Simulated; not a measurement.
# What a change does: single-point calculation on Zr₄CS₈O

System: Zr₄CS₈O (slab, 14 atoms in the cell).
Method of the first run: DFT PBE+D3(BJ), scalar-relativistic, plane waves, PAW, PAW set soft_1, no spin polarisation.

Text and figures count atoms from 1; the logs count them from 0 in places.

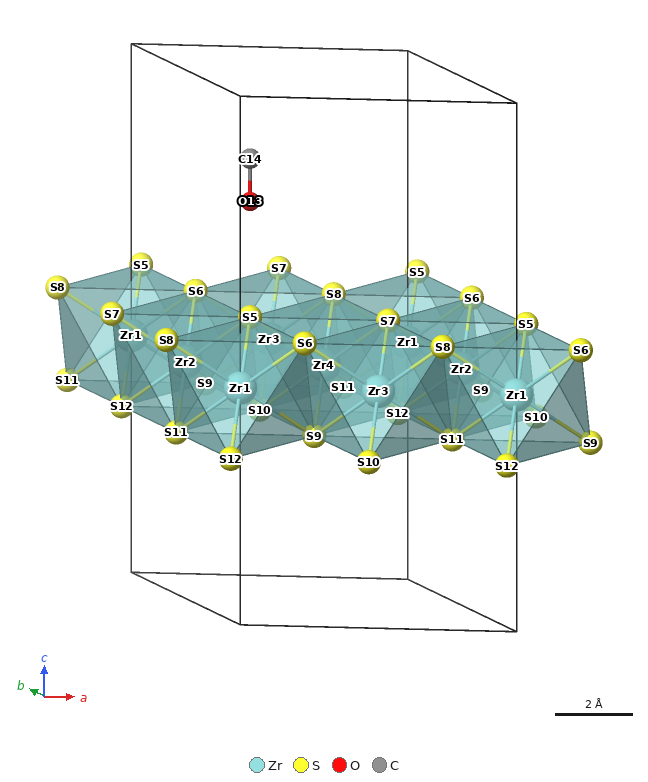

The structure as given in the input (polyhedral view of the cell of the calculation, with the vacuum cut short, seen slightly off an axis; polyhedra are completed across the faces of the cell; atoms are numbered from 1 in the order of the input).

## The input, the first run
```yaml
crystal:
  lattice:
    - [7.2984887058, 0.0, 0.0]
    - [-3.6492443529, 6.3206766285, 0.0]
    - [0.0, 0.0, 22.0673080065]
  atoms:
    - { symbol: Zr, position: [0.0, 0.0, 0.247363838] }
    - { symbol: Zr, position: [0.0, 0.5, 0.247363838] }
    - { symbol: Zr, position: [0.5, 0.0, 0.247363838] }
    - { symbol: Zr, position: [0.5, 0.5, 0.247363838] }
    - { symbol: S, position: [0.1666666667, 0.3333333333, 0.3134640621] }
    - { symbol: S, position: [0.1666666667, 0.8333333333, 0.3134640621] }
    - { symbol: S, position: [0.6666666667, 0.3333333333, 0.3134640621] }
    - { symbol: S, position: [0.6666666667, 0.8333333333, 0.3134640621] }
    - { symbol: S, position: [0.3333333333, 0.1666666667, 0.181263614] }
    - { symbol: S, position: [0.3333333333, 0.6666666667, 0.181263614] }
    - { symbol: S, position: [0.8333333333, 0.1666666667, 0.181263614] }
    - { symbol: S, position: [0.8333333333, 0.6666666667, 0.181263614] }
    - { symbol: O, position: [0.1666666667, 0.3333333333, 0.4539433629] }
    - { symbol: C, position: [0.1666666667, 0.3333333333, 0.5060566519] }
basis:
  ecutwfc: 420
kpoints:
  mp_grid: { grid: [6, 6, 1] }
hamiltonian:
  xc: pbe
  pseudopotentials: { kind: paw, paw: { folder: soft_1 } }
  dispersion: d3bj
scf:
  occupations: { method: gaussian, width: 0.05 }
output:
  forces: true
  eigenvalues: true
efield:
  axis: 3
  dipole_correction: true
  ramp_width: 0.04
```

Command:
```bash
dft run input.yaml --threads 1 --pin off --max-ram 3072MiB --backend cpu --events-out ev --progress --plain --runs-dir out
```

Hardware: 1 thread of Arm Neoverse V2, 24 GiB of memory available, shared host.

## Output, shortened to warnings, some set-up lines, iterations and results (the first run)
```
Basis set: ecut = 420 eV, 19825 PW (Γ), exchange–correlation on 100×100×300 points (8 copies of the dense FFT grid, shifted against one another)
Symmetry: 6 space group operations
k-points: 7 of 36 (time reversal used)
[...]
SCF iter   1: F=—  HF=-24794.319814 eV  |F-HF|=—  |Δ(HF+E_count)|=         —  Δρ=3.24e-2  dr2=1.38e1  ethr=3.10e-3  p=-0.000 e·Å  D=-9.68e-9 V/Å  ΔV_dip=0.00 eV  …
SCF iter   2: F=—  HF=-24790.651053 eV  |F-HF|=—  |Δ(HF+E_count)|=    3.67e0  Δρ=1.44e-2  dr2=2.37e0  ethr=3.10e-3  p=0.057 e·Å  D=1.02e-2 V/Å  ΔV_dip=-0.22 eV  …
SCF iter   3: F=—  HF=-24790.348371 eV  |F-HF|=—  |Δ(HF+E_count)|=   3.03e-1  Δρ=8.14e-3  dr2=6.63e-1  ethr=2.24e-3  p=-0.061 e·Å  D=-1.08e-2 V/Å  ΔV_dip=0.24 eV  …
SCF iter   4: F=—  HF=-24790.259817 eV  |F-HF|=—  |Δ(HF+E_count)|=   8.86e-2  Δρ=3.31e-3  dr2=7.24e-2  ethr=6.25e-4  p=0.001 e·Å  D=1.29e-4 V/Å  ΔV_dip=-0.00 eV  …
SCF iter   5: F=—  HF=-24790.262546 eV  |F-HF|=—  |Δ(HF+E_count)|=   2.73e-3  Δρ=1.47e-3  dr2=3.58e-2  ethr=6.83e-5  p=-0.042 e·Å  D=-7.44e-3 V/Å  ΔV_dip=0.16 eV  …
SCF iter   6: F=—  HF=-24790.258371 eV  |F-HF|=—  |Δ(HF+E_count)|=   4.17e-3  Δρ=3.25e-4  dr2=3.51e-3  ethr=3.38e-5  p=-0.009 e·Å  D=-1.56e-3 V/Å  ΔV_dip=0.03 eV  …
SCF iter   7: F=—  HF=-24790.258092 eV  |F-HF|=—  |Δ(HF+E_count)|=   2.79e-4  Δρ=2.01e-4  dr2=3.38e-4  ethr=3.31e-6  p=-0.016 e·Å  D=-2.86e-3 V/Å  ΔV_dip=0.06 eV  …
SCF iter   8: F=—  HF=-24790.258188 eV  |F-HF|=—  |Δ(HF+E_count)|=   9.60e-5  Δρ=5.13e-5  dr2=3.51e-5  ethr=3.19e-7  p=-0.016 e·Å  D=-2.78e-3 V/Å  ΔV_dip=0.06 eV  …
SCF iter   9: F=—  HF=-24790.258264 eV  |F-HF|=—  |Δ(HF+E_count)|=   7.58e-5  Δρ=9.89e-6  dr2=1.58e-6  ethr=3.31e-8  p=-0.015 e·Å  D=-2.60e-3 V/Å  ΔV_dip=0.06 eV  …
SCF iter  10: F=—  HF=-24790.258264 eV  |F-HF|=—  |Δ(HF+E_count)|=   1.37e-7  Δρ=4.51e-6  dr2=3.50e-7  ethr=1.49e-9  p=-0.014 e·Å  D=-2.57e-3 V/Å  ΔV_dip=0.06 eV  …
SCF iter  11: F=-24790.258264 eV  HF=-24790.258264 eV  |F-HF|=6.65e-9  |Δ(HF+E_count)|=   4.55e-8  Δρ=1.63e-6  dr2=2.70e-8  ethr=9.43e-11  p=-0.014 e·Å  D=-2.56e-3 V/Å  …
SCF 1 converged in 11 iterations: F = -24790.258264 eV  dr2 = 2.70e-8
SCF converged after 11 iterations
Free energy (F): -24790.258264 eV
Harris-Foulkes:  -24790.258264 eV  (|F-HF|=6.65e-9)
Internal energy: -24790.258264 eV  (E = F + TS)
E sigma→0 (E₀):  -24790.258264 eV
Fermi energy:    -2.076117 eV
Dipole field:    D = -0.002564 V/Å  (p = -0.014425 e·Å, saw-weighted, corrected)
Work function:   Φ+ = 5.9120 eV   Φ− = 5.8555 eV
Levels:          The Fermi level and band energies are counted from a zero that moves with the ramp; work functions are not
--- Per-component energies (eV) ---
  E_band       = -1692.526117
  E_kinetic    = 2350.407835
  E_local      = -49431.622799  (includes V_loc(G=0)·N_el)
  E_nonlocal   = 645.182457
  E_hartree    = 23391.994572
  E_xc         = -1446.457192
  E_vxc        = -1538.082837  (∫ρ·V_xc dr)
  E_paw        = -16983.471357  (= ΣΔE_a)
  E_vpaw       = -501.934949  (= ΣTr[D̂ρ^β])
  E_aug_tail   = 0.000674  (compensation charges beyond the density's cutoff)
  E_efield     = 0.000018  (sawtooth field / dipole correction)
  E_vefield    = -0.448834  (∫n·V_field dr)
  E_ewald      = 16686.750442
  E_disp       = -3.042914  (pairwise vdW)
  E_smearing   = -0.000000  (= −TS)
  E_closure    = 0.000000  (closes the sum)
  Σ components = -24790.258264   (vs F -24790.258264, Δ=0.00e0)
--- Forces (eV/Å), atoms counted from 1 ---
  atom   1  Zr     0.00000000     0.04118319     0.01076705
  atom   2  Zr     0.03566569    -0.02059160     0.01076705
  atom   3  Zr    -0.00000000    -0.00000000    -0.01941284
  atom   4  Zr    -0.03566569    -0.02059160     0.01076705
  atom   5  S     -0.00000000    -0.00000000    -0.20418270
  atom   6  S      0.00070454     0.00040677     0.01575027
  atom   7  S      0.00000000    -0.00081353     0.01575027
  atom   8  S     -0.00070454     0.00040677     0.01575027
  atom   9  S      0.00909213    -0.00524934     0.00390743
  atom  10  S      0.00000000     0.01049868     0.00390743
  atom  11  S     -0.00909213    -0.00524934     0.00390743
  atom  12  S     -0.00000000     0.00000000    -0.00518073
  atom  13  O      0.00000000     0.00000000     1.67866020
  atom  14  C     -0.00000000    -0.00000000    -1.54111856
  max |Σ_I F_I| component: 3.96e-5 eV/Å
```

The input of the second run differs as follows (lines with − go, lines with + come):
```diff
-    - { symbol: O, position: [0.1666666667, 0.3333333333, 0.4539433629] }
-    - { symbol: C, position: [0.1666666667, 0.3333333333, 0.5060566519] }
+    - { symbol: O, position: [0.3333333333, 0.4166666667, 0.4539433629] }
+    - { symbol: C, position: [0.3333333333, 0.4166666667, 0.5060566519] }
```

Predict how the results change.

With the same functional and potentials, the second run lies 2.0 meV per atom lower. The largest force goes from 1.679 to 1.592 eV/Å. The number of SCF iterations is the same. The irreducible k-points go from 7 to 13. On the same kind of shared host the second run took about 1.9 times as long.

## Output, shortened to warnings, some set-up lines, iterations and results (the second run)
```
Basis set: ecut = 420 eV, 19825 PW (Γ), exchange–correlation on 100×100×300 points (8 copies of the dense FFT grid, shifted against one another)
Symmetry: 2 space group operations
k-points: 13 of 36 (time reversal used)
[...]
SCF iter   1: F=—  HF=-24794.343050 eV  |F-HF|=—  |Δ(HF+E_count)|=         —  Δρ=3.24e-2  dr2=1.38e1  ethr=3.10e-3  p=-0.000 e·Å  D=-9.68e-9 V/Å  ΔV_dip=0.00 eV  …
SCF iter   2: F=—  HF=-24790.676747 eV  |F-HF|=—  |Δ(HF+E_count)|=    3.67e0  Δρ=1.44e-2  dr2=2.37e0  ethr=3.10e-3  p=0.054 e·Å  D=9.64e-3 V/Å  ΔV_dip=-0.21 eV  …
SCF iter   3: F=—  HF=-24790.375439 eV  |F-HF|=—  |Δ(HF+E_count)|=   3.01e-1  Δρ=8.13e-3  dr2=6.58e-1  ethr=2.23e-3  p=-0.067 e·Å  D=-1.18e-2 V/Å  ΔV_dip=0.26 eV  …
SCF iter   4: F=—  HF=-24790.287936 eV  |F-HF|=—  |Δ(HF+E_count)|=   8.75e-2  Δρ=3.31e-3  dr2=7.26e-2  ethr=6.21e-4  p=-0.005 e·Å  D=-9.67e-4 V/Å  ΔV_dip=0.02 eV  …
SCF iter   5: F=—  HF=-24790.290769 eV  |F-HF|=—  |Δ(HF+E_count)|=   2.83e-3  Δρ=1.46e-3  dr2=3.67e-2  ethr=6.85e-5  p=-0.050 e·Å  D=-8.94e-3 V/Å  ΔV_dip=0.20 eV  …
SCF iter   6: F=—  HF=-24790.286529 eV  |F-HF|=—  |Δ(HF+E_count)|=   4.24e-3  Δρ=3.30e-4  dr2=3.61e-3  ethr=3.47e-5  p=-0.016 e·Å  D=-2.92e-3 V/Å  ΔV_dip=0.06 eV  …
SCF iter   7: F=—  HF=-24790.286239 eV  |F-HF|=—  |Δ(HF+E_count)|=   2.90e-4  Δρ=2.02e-4  dr2=3.33e-4  ethr=3.41e-6  p=-0.024 e·Å  D=-4.22e-3 V/Å  ΔV_dip=0.09 eV  …
SCF iter   8: F=—  HF=-24790.286333 eV  |F-HF|=—  |Δ(HF+E_count)|=   9.42e-5  Δρ=4.97e-5  dr2=3.37e-5  ethr=3.14e-7  p=-0.024 e·Å  D=-4.18e-3 V/Å  ΔV_dip=0.09 eV  …
SCF iter   9: F=—  HF=-24790.286374 eV  |F-HF|=—  |Δ(HF+E_count)|=   4.12e-5  Δρ=8.54e-6  dr2=1.07e-6  ethr=3.18e-8  p=-0.023 e·Å  D=-4.01e-3 V/Å  ΔV_dip=0.09 eV  …
SCF iter  10: F=—  HF=-24790.286374 eV  |F-HF|=—  |Δ(HF+E_count)|=  3.93e-10  Δρ=3.97e-6  dr2=3.14e-7  ethr=1.01e-9  p=-0.022 e·Å  D=-3.98e-3 V/Å  ΔV_dip=0.09 eV  …
SCF iter  11: F=-24790.286374 eV  HF=-24790.286374 eV  |F-HF|=6.15e-9  |Δ(HF+E_count)|=   5.19e-8  Δρ=1.48e-6  dr2=2.28e-8  ethr=9.43e-11  p=-0.022 e·Å  D=-3.98e-3 V/Å  …
SCF 1 converged in 11 iterations: F = -24790.286374 eV  dr2 = 2.28e-8
SCF converged after 11 iterations
Free energy (F): -24790.286374 eV
Harris-Foulkes:  -24790.286374 eV  (|F-HF|=6.15e-9)
Internal energy: -24790.286374 eV  (E = F + TS)
E sigma→0 (E₀):  -24790.286374 eV
Fermi energy:    -2.089003 eV
Dipole field:    D = -0.003977 V/Å  (p = -0.022376 e·Å, saw-weighted, corrected)
Work function:   Φ+ = 5.9413 eV   Φ− = 5.8535 eV
Levels:          The Fermi level and band energies are counted from a zero that moves with the ramp; work functions are not
--- Per-component energies (eV) ---
  E_band       = -1693.597198
  E_kinetic    = 2350.273612
  E_local      = -49427.784312  (includes V_loc(G=0)·N_el)
  E_nonlocal   = 645.160155
  E_hartree    = 23389.703248
  E_xc         = -1446.409230
  E_vxc        = -1538.016844  (∫ρ·V_xc dr)
  E_paw        = -16983.463783  (= ΣΔE_a)
  E_vpaw       = -501.925900  (= ΣTr[D̂ρ^β])
  E_aug_tail   = 0.000674  (compensation charges beyond the density's cutoff)
  E_efield     = 0.000044  (sawtooth field / dipole correction)
  E_vefield    = -0.696209  (∫n·V_field dr)
  E_ewald      = 16685.276759
  E_disp       = -3.043542  (pairwise vdW)
  E_smearing   = -0.000000  (= −TS)
  E_closure    = -0.000000  (closes the sum)
  Σ components = -24790.286374   (vs F -24790.286374, Δ=0.00e0)
--- Forces (eV/Å), atoms counted from 1 ---
  atom   1  Zr    -0.00289900     0.02596380     0.00707105
  atom   2  Zr     0.02103581    -0.01549251     0.00707105
  atom   3  Zr     0.00303076     0.00174981    -0.01016437
  atom   4  Zr    -0.02035322    -0.01175094     0.01045063
  atom   5  S     -0.02331065    -0.01345841    -0.09626317
  atom   6  S      0.00126161     0.00072839     0.01197867
  atom   7  S     -0.00339959     0.00031088     0.01272827
  atom   8  S     -0.00143056    -0.00309957     0.01272827
  atom   9  S      0.00418538    -0.00224783     0.00485998
  atom  10  S      0.00014601     0.00474856     0.00485998
  atom  11  S     -0.00728051    -0.00420340     0.00098697
  atom  12  S     -0.00167509    -0.00096712    -0.00150679
  atom  13  O      0.03456263     0.01995474     1.59173837
  atom  14  C     -0.00387582    -0.00223771    -1.55650621
  max |Σ_I F_I| component: 3.27e-5 eV/Å
```

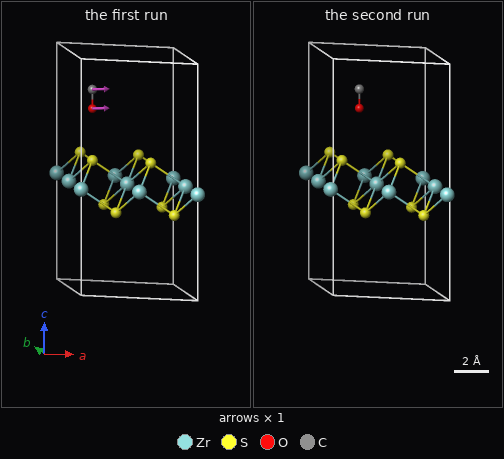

The two input geometries at one scale (ball-and-stick view of the cell of the calculation, with the vacuum cut short, seen slightly off an axis). The pink arrows on the first give the shifts of the atoms relative to the cell, at true length. The largest moves, 1.05 Å, are those of O and C atoms. By element the largest moves are O 1.05 Å, C 1.05 Å. S and Zr stay in place. The cell stays as it was.

## The two runs side by side

| quantity | the first run | the second run |
| --- | --- | --- |
| outcome | converged | converged |
| free energy per atom (eV) | −1770.7327 | −1770.7347 |
| gap on the mesh (eV) | 1.10 | 1.10 |
| work function (eV) | 5.91 | 5.94 |
| largest force (eV/Å) | 1.679 | 1.592 |
| SCF iterations | 11 | 11 |
| irreducible k-points | 7 | 13 |
| plane waves at Γ | 19825 | 19825 |
| wall time (shared host) | 49 s | 92 s |
